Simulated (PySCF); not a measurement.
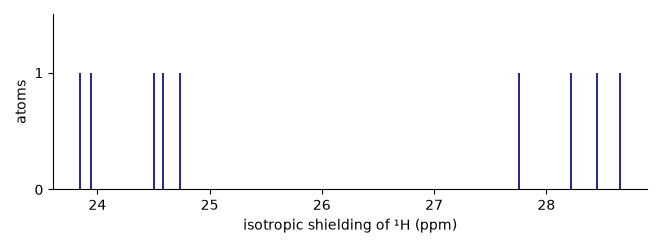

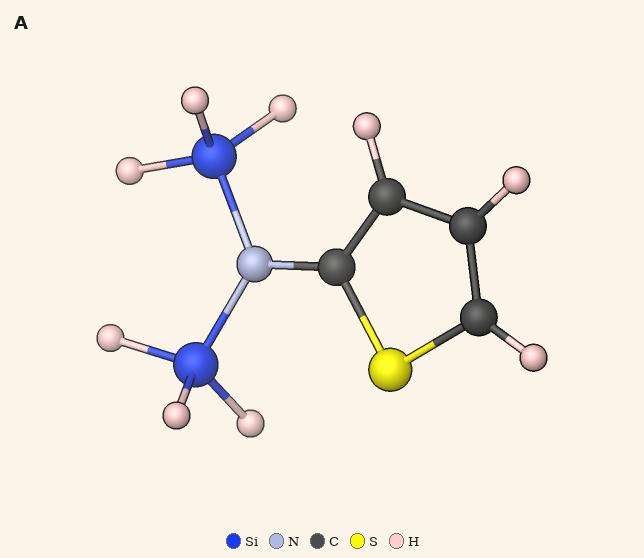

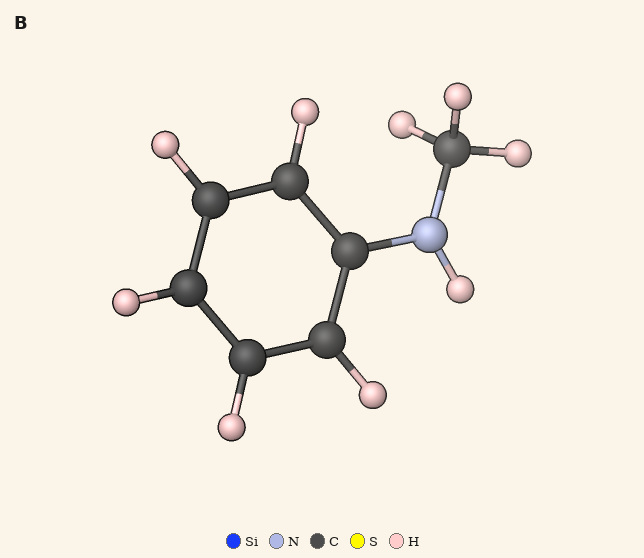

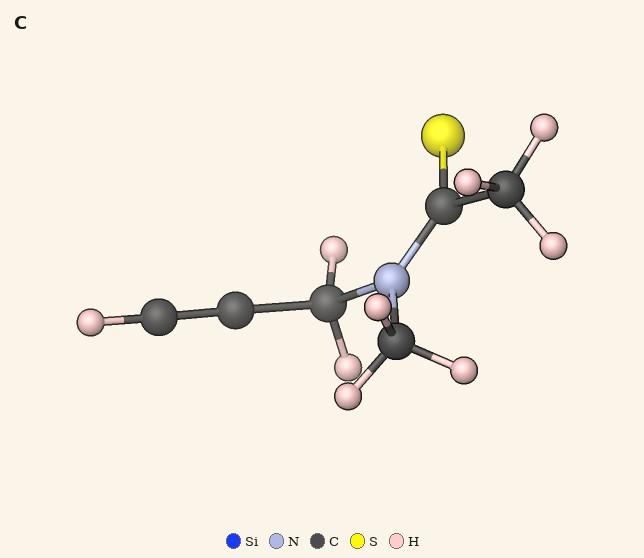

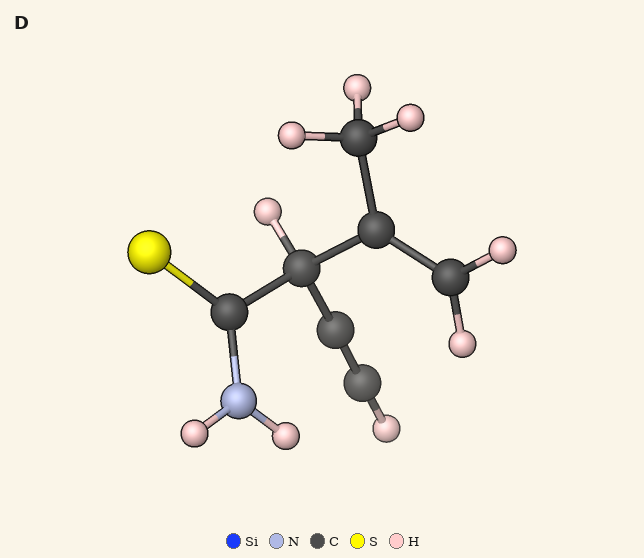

The sticks are computed shieldings of one of the molecules, for one fixed geometry (PBE0-D3(BJ)/def2-SVP) with near-equal lines merged to their mean. Low shielding means a high chemical shift. Method: GIAO PBE0/pcSseg-1 NMR shielding, non-relativistic, IEF-PCM chloroform (PySCF 2.14.0).

### Match the spectrum to a structure.

B, `CNc1ccccc1`. Its 9 H atoms give lines at 23.85, 23.94, 24.51, 24.59, 24.74, 27.76, 28.22, 28.45, 28.66 ppm.

Time and hardware: 4 timed runs behind this (PBE0/pcSseg-1 NMR shielding; inputs of 17 to 18 atoms) took 30 to 88 s of wall time each, on one thread (processor not recorded).
